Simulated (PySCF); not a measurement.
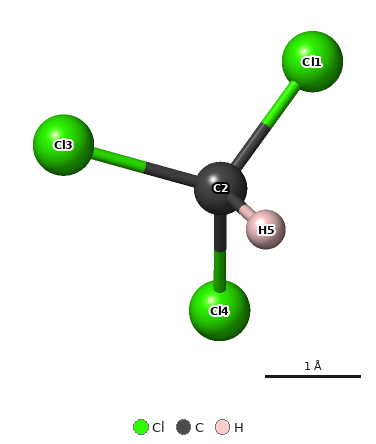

Fig. 1: The structure as given in the input (ball-and-stick view, seen at a tilt; atoms are numbered from 1 in the order of the input).

## Geometry relaxation, with input and output: CHCl3 (charge +1) (part 1 of 3)

CHCl3 (chloroform), charge +1, multiplicity 2, computed with HF/6-31G*, UHF (PySCF 2.14.0).

The atoms were displaced at random from an optimised geometry. The geometry is that of the parent species in another charge or spin state. Figures and captions count atoms from 1; the log counts them from 0 in places.

## Input (job.py)
```python
import numpy
from pyscf import gto, symm
from pyscf.hessian import thermo
from pyscf.geomopt.geometric_solver import kernel as optimise

mol = gto.M(
    atom='''
Cl    -1.317273     0.741372     2.894896
C      0.109375     0.151985    -0.017193
Cl     2.348206    -2.308981     0.084393
Cl    -2.240869    -0.537678    -2.297308
H      1.046886     1.884868    -0.670016
''',
    verbose=3,
    charge=1,
    basis='6-31g*',
    spin=1,
    unit='bohr',
    max_memory=1860,
)

myscf = mol.UHF()
myscf.conv_tol = 1e-10
myscf = myscf.newton()
converged, mol_eq = optimise(myscf, maxsteps=80)
print('converged:', converged)
print(mol_eq.tostring())

myscf.reset(mol_eq)
mol = mol_eq
myscf.kernel()
etot = myscf.e_tot
print('Final energy', etot)
hess = myscf.Hessian().kernel()
modes = thermo.harmonic_analysis(mol, hess)
print('frequencies (1/cm)', numpy.round(modes['freq_wavenumber'], 1))
symm.geom.TOLERANCE = 1e-3  # for the symmetry number
th = thermo.thermo(myscf, modes['freq_au'], 298.15, 101325)
thermo.dump_thermo(mol, th)
```

Run on 1 thread of Arm Neoverse V2, 24 GiB of memory available, shared host.

Launched with:
```bash
OMP_NUM_THREADS=1 python job.py
```

## Output
```
#|     Arguments passed to driver run_optimizer():      |#
customengine              <pyscf.geomopt.geometric_solver.PySCFEngine object>
maxiter                   80
----------------------------------------------------------
Custom engine selected.
Bonds will be generated from interatomic distances less than 1.20 times sum of covalent radii
15 internal coordinates being used (instead of 15 Cartesians)
Internal coordinate system (atoms numbered from 1):
Distance 1-2
Distance 2-3
Distance 2-4
Distance 2-5
Angle 1-2-3
Angle 1-2-4
Angle 1-2-5
Angle 3-2-4
Angle 3-2-5
Angle 4-2-5
Translation-X 1-5
Translation-Y 1-5
Translation-Z 1-5
Rotation-A 1-5
Rotation-B 1-5
Rotation-C 1-5
<class 'geometric.internal.Distance'> : 4
<class 'geometric.internal.Angle'> : 6
<class 'geometric.internal.TranslationX'> : 1
<class 'geometric.internal.TranslationY'> : 1
<class 'geometric.internal.TranslationZ'> : 1
<class 'geometric.internal.RotationA'> : 1
<class 'geometric.internal.RotationB'> : 1
<class 'geometric.internal.RotationC'> : 1
> ===== Optimization Info: ====
> Job type: Energy minimization
> Maximum number of optimization cycles: 80
> Initial / maximum trust radius (Angstrom): 0.100 / 0.300
> Convergence Criteria:
> Will converge when all 5 criteria are reached:
>  |Delta-E| < 1.00e-06
>  RMS-Grad  < 3.00e-04
>  Max-Grad  < 4.50e-04
>  RMS-Disp  < 1.20e-03
>  Max-Disp  < 1.80e-03
> === End Optimization Info ===

Geometry optimization cycle 1
Cartesian coordinates (Angstrom)
 Atom        New coordinates             dX        dY        dZ
  Cl  -0.697071   0.392317   1.531913    0.000000  0.000000  0.000000
   C   0.057879   0.080427  -0.009098    0.000000  0.000000  0.000000
  Cl   1.242617  -1.221860   0.044659    0.000000  0.000000 -0.000000
  Cl  -1.185817  -0.284527  -1.215683    0.000000  0.000000  0.000000
   H   0.553988   0.997429  -0.354557    0.000000  0.000000  0.000000

WARN: HOMO -0.35904363546044 >= LUMO -0.35904363546044

converged SCF energy = -1416.45657895488  <S^2> = 0.75981569  2S+1 = 2.0097917
--------------- SecondOrderUHF_Scanner gradients ---------------
         x                y                z
0 Cl     0.0048623862     0.0023160481     0.0086568631
1 C    -0.0484705598    -0.0204597729    -0.0290616473
2 Cl     0.0132598256    -0.0065454903     0.0065212820
3 Cl     0.0210954203     0.0101799012     0.0163941453
4 H     0.0092529277     0.0145093138    -0.0025106432
----------------------------------------------
cycle 1: E = -1416.45657895  dE = -1416.46  norm(grad) = 0.0713973
Step    0 : Gradient = 3.193e-02/6.010e-02 (rms/max) Energy = -1416.4565789549
Hessian Eigenvalues: 5.00000e-02 5.00000e-02 5.00000e-02 ... 2.94118e-01 3.10643e-01 3.38659e-01

Geometry optimization cycle 2
Cartesian coordinates (Angstrom)
 Atom        New coordinates             dX        dY        dZ
  Cl  -0.729597   0.386351   1.510238   -0.032526 -0.005966 -0.021675
   C   0.106962   0.114129   0.016015    0.049083  0.033702  0.025113
  Cl   1.212132  -1.224975   0.012339   -0.030485 -0.003115 -0.032320
  Cl  -1.190007  -0.318501  -1.189614   -0.004190 -0.033974  0.026069
   H   0.572107   1.006782  -0.351745    0.018118  0.009353  0.002812
converged SCF energy = -1416.46164584968  <S^2> = 0.75912493  2S+1 = 2.0091042
--------------- SecondOrderUHF_Scanner gradients ---------------
         x                y                z
0 Cl    -0.0020013514    -0.0016055104     0.0030432957
1 C    -0.0155827372     0.0052524180    -0.0222560169
2 Cl     0.0014240314    -0.0042934229     0.0007011600
3 Cl     0.0151703083     0.0028546144     0.0161675858
4 H     0.0009897489    -0.0022080991     0.0023439753
----------------------------------------------
cycle 2: E = -1416.46164585  dE = -0.00506689  norm(grad) = 0.0362431
Step    1 : Displace = 4.472e-02/6.462e-02 (rms/max) Trust = 1.000e-01 (=) Grad = 1.621e-02/2.767e-02 (rms/max) E (change) = -1416.4616458497 (-5.067e-03) Quality = 1.218
Hessian Eigenvalues: 5.00000e-02 5.00000e-02 5.00000e-02 ... 3.04962e-01 3.10239e-01 4.10551e-01

Geometry optimization cycle 3
Cartesian coordinates (Angstrom)
 Atom        New coordinates             dX        dY        dZ
  Cl  -0.728320   0.398482   1.511550    0.001276  0.012131  0.001312
   C   0.128643   0.107172   0.045534    0.021681 -0.006957  0.029519
  Cl   1.219226  -1.218582   0.006796    0.007094  0.006393 -0.005543
  Cl  -1.214497  -0.319834  -1.220612   -0.024490 -0.001333 -0.030998
   H   0.566545   0.996548  -0.346035   -0.005562 -0.010234  0.005710
converged SCF energy = -1416.46448095594  <S^2> = 0.75893483  2S+1 = 2.008915
--------------- SecondOrderUHF_Scanner gradients ---------------
         x                y                z
0 Cl    -0.0029554254     0.0009094277     0.0019652244
1 C    -0.0066814215     0.0041829566    -0.0158252072
2 Cl    -0.0000840911    -0.0009169813    -0.0018564090
3 Cl     0.0106679785     0.0014256548     0.0115882479
4 H    -0.0009470406    -0.0056010578     0.0041281440
----------------------------------------------
cycle 3: E = -1416.46448096  dE = -0.00283511  norm(grad) = 0.0250944
Step    2 : Displace = 2.604e-02/3.932e-02 (rms/max) Trust = 1.414e-01 (+) Grad = 1.122e-02/1.768e-02 (rms/max) E (change) = -1416.4644809559 (-2.835e-03) Quality = 1.564
Hessian Eigenvalues: 4.82636e-02 5.00000e-02 5.00000e-02 ... 3.01211e-01 3.11973e-01 3.98904e-01

Geometry optimization cycle 4
Cartesian coordinates (Angstrom)
 Atom        New coordinates             dX        dY        dZ
  Cl  -0.703927   0.388372   1.519747    0.024393 -0.010110  0.008196
   C   0.169935   0.102705   0.094906    0.041291 -0.004467  0.049372
  Cl   1.226500  -1.211525   0.037427    0.007274  0.007056  0.030631
  Cl  -1.272557  -0.311750  -1.293509   -0.058060  0.008084 -0.072897
   H   0.551646   0.995985  -0.361337   -0.014898 -0.000563 -0.015302
converged SCF energy = -1416.4689351322  <S^2> = 0.75952655  2S+1 = 2.009504
--------------- SecondOrderUHF_Scanner gradients ---------------
         x                y                z
0 Cl    -0.0003925789     0.0007381337    -0.0003491497
1 C    -0.0086762995    -0.0056317252    -0.0111133758
2 Cl    -0.0018897788     0.0022707252    -0.0006145661
3 Cl     0.0104213397     0.0023150418     0.0106516798
4 H     0.0005373176     0.0003078245     0.0014254118
----------------------------------------------
cycle 4: E = -1416.46893513  dE = -0.00445418  norm(grad) = 0.0216856
Step    3 : Displace = 5.508e-02/9.306e-02 (rms/max) Trust = 2.000e-01 (+) Grad = 9.698e-03/1.518e-02 (rms/max) E (change) = -1416.4689351322 (-4.454e-03) Quality = 1.731
Hessian Eigenvalues: 5.82602e-03 5.00000e-02 5.00000e-02 ... 3.06245e-01 3.22290e-01 4.69439e-01

Geometry optimization cycle 5
Cartesian coordinates (Angstrom)
 Atom        New coordinates             dX        dY        dZ
  Cl  -0.599097   0.312476   1.523294    0.104830 -0.075896  0.003547
   C   0.459030   0.183086   0.363511    0.289096  0.080380  0.268605
  Cl   1.231450  -1.163957   0.177420    0.004950  0.047569  0.139993
  Cl  -1.536806  -0.260829  -1.620235   -0.264249  0.050921 -0.326725
   H   0.417019   0.893011  -0.446757   -0.134627 -0.102975 -0.085419
converged SCF energy = -1416.47962800819  <S^2> = 0.7554157  2S+1 = 2.0054084
--------------- SecondOrderUHF_Scanner gradients ---------------
         x                y                z
0 Cl     0.0286763665    -0.0216427087    -0.0486506077
1 C     0.0250257191    -0.0171699072     0.0354621174
2 Cl    -0.0492576446     0.0448785772     0.0091628961
3 Cl     0.0124217135     0.0026850352     0.0137871548
4 H    -0.0168661545    -0.0087509965    -0.0097615607
----------------------------------------------
cycle 5: E = -1416.47962801  dE = -0.0106929  norm(grad) = 0.105681
Step    4 : Displace = 2.884e-01/4.222e-01 (rms/max) Trust = 2.828e-01 (+) Grad = 4.726e-02/6.726e-02 (rms/max) E (change) = -1416.4796280082 (-1.069e-02) Quality = 0.699
Hessian Eigenvalues: 1.48079e-02 5.00000e-02 5.00000e-02 ... 3.09554e-01 4.57981e-01 6.53083e-01

Geometry optimization cycle 6
Cartesian coordinates (Angstrom)
 Atom        New coordinates             dX        dY        dZ
  Cl  -0.606934   0.393370   1.577973   -0.007836  0.080894  0.054679
   C   0.253484   0.085276   0.212475   -0.205546 -0.097809 -0.151036
  Cl   1.304504  -1.171332   0.140387    0.073054 -0.007375 -0.037032
  Cl  -1.518475  -0.298397  -1.589524    0.018332 -0.037568  0.030710
   H   0.539016   0.954869  -0.344077    0.121997  0.061858  0.102679
converged SCF energy = -1416.48286597609  <S^2> = 0.7570522  2S+1 = 2.0070398
--------------- SecondOrderUHF_Scanner gradients ---------------
         x                y                z
0 Cl     0.0104368733     0.0049738586     0.0029463418
1 C    -0.0332428028    -0.0173979764    -0.0286617452
2 Cl     0.0069711483     0.0083682430     0.0068937426
3 Cl     0.0056921950     0.0022271705     0.0059481785
4 H     0.0101425862     0.0018287043     0.0128734822
----------------------------------------------
cycle 6: E = -1416.48286598  dE = -0.00323797  norm(grad) = 0.0536885
Step    5 : Displace = 1.568e-01/2.732e-01 (rms/max) Trust = 2.828e-01 (=) Grad = 2.401e-02/4.722e-02 (rms/max) E (change) = -1416.4828659761 (-3.238e-03) Quality = 0.085
Hessian Eigenvalues: 1.68160e-02 5.00000e-02 5.00000e-02 ... 3.11471e-01 4.51341e-01 7.56535e-01

Geometry optimization cycle 7
Cartesian coordinates (Angstrom)
 Atom        New coordinates             dX        dY        dZ
  Cl  -0.592175   0.394370   1.606881    0.014759  0.001000  0.028908
   C   0.314396   0.098345   0.278633    0.060912  0.013069  0.066158
  Cl   1.329987  -1.177097   0.164728    0.025483 -0.005765  0.024341
  Cl  -1.599187  -0.294857  -1.693442   -0.080713  0.003540 -0.103918
   H   0.518576   0.943025  -0.359567   -0.020441 -0.011844 -0.015489
converged SCF energy = -1416.49144483611  <S^2> = 0.7559756  2S+1 = 2.0059667
--------------- SecondOrderUHF_Scanner gradients ---------------
         x                y                z
0 Cl     0.0050082310     0.0052422316     0.0047648098
1 C    -0.0261982905    -0.0154063223    -0.0195449689
2 Cl     0.0082657903     0.0026409666     0.0037793522
3 Cl     0.0046939738     0.0016143897     0.0049879767
4 H     0.0082302953     0.0059087344     0.0060128302
----------------------------------------------
cycle 7: E = -1416.49144484  dE = -0.00857886  norm(grad) = 0.0407294
Step    6 : Displace = 7.577e-02/1.314e-01 (rms/max) Trust = 7.840e-02 (-) Grad = 1.821e-02/3.613e-02 (rms/max) E (change) = -1416.4914448361 (-8.579e-03) Quality = 1.678
Hessian Eigenvalues: 5.47182e-03 5.00000e-02 5.00000e-02 ... 3.08840e-01 4.53240e-01 4.98373e-01

Geometry optimization cycle 8
Cartesian coordinates (Angstrom)
 Atom        New coordinates             dX        dY        dZ
  Cl  -0.586370   0.369304   1.615011    0.005805 -0.025066  0.008130
   C   0.452968   0.170641   0.387357    0.138573  0.072296  0.108724
  Cl   1.316970  -1.185352   0.184178   -0.013017 -0.008255  0.019450
  Cl  -1.672877  -0.296536  -1.789865   -0.073690 -0.001679 -0.096422
   H   0.460905   0.905728  -0.399448   -0.057670 -0.037296 -0.039881
converged SCF energy = -1416.49648707289  <S^2> = 0.75531075  2S+1 = 2.0053037
--------------- SecondOrderUHF_Scanner gradients ---------------
         x                y                z
0 Cl    -0.0030475671    -0.0051949903    -0.0061806580
1 C     0.0142816786     0.0098288652     0.0082804171
2 Cl    -0.0078558413    -0.0010800681    -0.0018524809
3 Cl     0.0040123995     0.0007958962     0.0046337190
4 H    -0.0073906697    -0.0043497030    -0.0048809972
----------------------------------------------
cycle 8: E = -1416.49648707  dE = -0.00504224  norm(grad) = 0.0254066
Step    7 : Displace = 1.083e-01/1.903e-01 (rms/max) Trust = 1.109e-01 (+) Grad = 1.136e-02/1.921e-02 (rms/max) E (change) = -1416.4964870729 (-5.042e-03) Quality = 0.487
Hessian Eigenvalues: 1.16044e-02 5.00000e-02 5.00000e-02 ... 3.42325e-01 4.52078e-01 6.96926e-01

Geometry optimization cycle 9
Cartesian coordinates (Angstrom)
 Atom        New coordinates             dX        dY        dZ
  Cl  -0.530022   0.392672   1.651057    0.056348  0.023368  0.036046
   C   0.407574   0.118786   0.379458   -0.045394 -0.051855 -0.007899
  Cl   1.369250  -1.153979   0.228881    0.052280  0.031373  0.044703
  Cl  -1.764313  -0.291158  -1.905183   -0.091437  0.005377 -0.115318
   H   0.489108   0.897466  -0.356981    0.028203 -0.008263  0.042467
converged SCF energy = -1416.49817334108  <S^2> = 0.75528658  2S+1 = 2.0052796
--------------- SecondOrderUHF_Scanner gradients ---------------
         x                y                z
0 Cl     0.0127215067    -0.0010995811    -0.0126054359
1 C    -0.0093827837    -0.0167432277     0.0041607705
2 Cl    -0.0081745457     0.0162901118     0.0032808163
3 Cl     0.0015396246     0.0004435459     0.0017450651
4 H     0.0032961980     0.0011091512     0.0034187840
----------------------------------------------
cycle 9: E = -1416.49817334  dE = -0.00168627  norm(grad) = 0.032863
Step    8 : Displace = 8.928e-02/1.465e-01 (rms/max) Trust = 1.109e-01 (=) Grad = 1.470e-02/1.964e-02 (rms/max) E (change) = -1416.4981733411 (-1.686e-03) Quality = 0.433
Hessian Eigenvalues: 1.13502e-02 5.00000e-02 5.00000e-02 ... 3.97064e-01 4.48838e-01 8.41251e-01

Geometry optimization cycle 10
Cartesian coordinates (Angstrom)
 Atom        New coordinates             dX        dY        dZ
  Cl  -0.542301   0.394546   1.664089   -0.012279  0.001874  0.013032
   C   0.420826   0.131495   0.384727    0.013251  0.012709  0.005269
  Cl   1.375728  -1.170522   0.224347    0.006478 -0.016543 -0.004534
  Cl  -1.763677  -0.291228  -1.908333    0.000637 -0.000070 -0.003151
   H   0.481020   0.899495  -0.367597   -0.008087  0.002030 -0.010616
converged SCF energy = -1416.4992819471  <S^2> = 0.75528074  2S+1 = 2.0052738
--------------- SecondOrderUHF_Scanner gradients ---------------
         x                y                z
0 Cl     0.0006481428     0.0010454987     0.0003678068
1 C    -0.0046056227    -0.0031907162    -0.0031687264
2 Cl     0.0012812643     0.0006378913     0.0003596730
3 Cl     0.0014790737     0.0003995637     0.0016950286
4 H     0.0011971420     0.0011077625     0.0007462180
```

Time and hardware: the PySCF run behind this (5 atoms in its input) took 2.7 min of wall time on one thread of Arm Neoverse V2. The machine was shared, so the time is rough.
